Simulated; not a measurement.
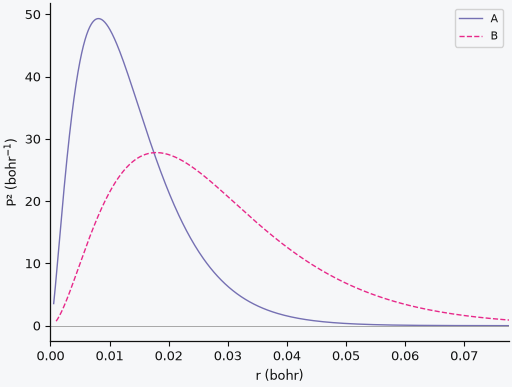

Two nuclei with the same 4 electrons, [He] 2s2, were computed: Te⁴⁸⁺; U⁸⁸⁺. Method: Dirac Kohn-Sham, PBE, spin-unpolarised, spherical densities, finite nucleus; computed with the in-house radial solver.

The plot shows P² of the 1s orbital in both runs (large components where relativistic).

### Which curve belongs to which run?

A is U⁸⁸⁺ (⟨r⟩ = 0.0136 bohr, eigenvalue −128.2 keV); B is Te⁴⁸⁺ (⟨r⟩ = 0.0277 bohr, eigenvalue −36.34 keV). The larger nuclear charge pulls the orbital in.

Cost: two timed runs behind this took 0.02 s of wall time each, on one thread (processor not recorded).
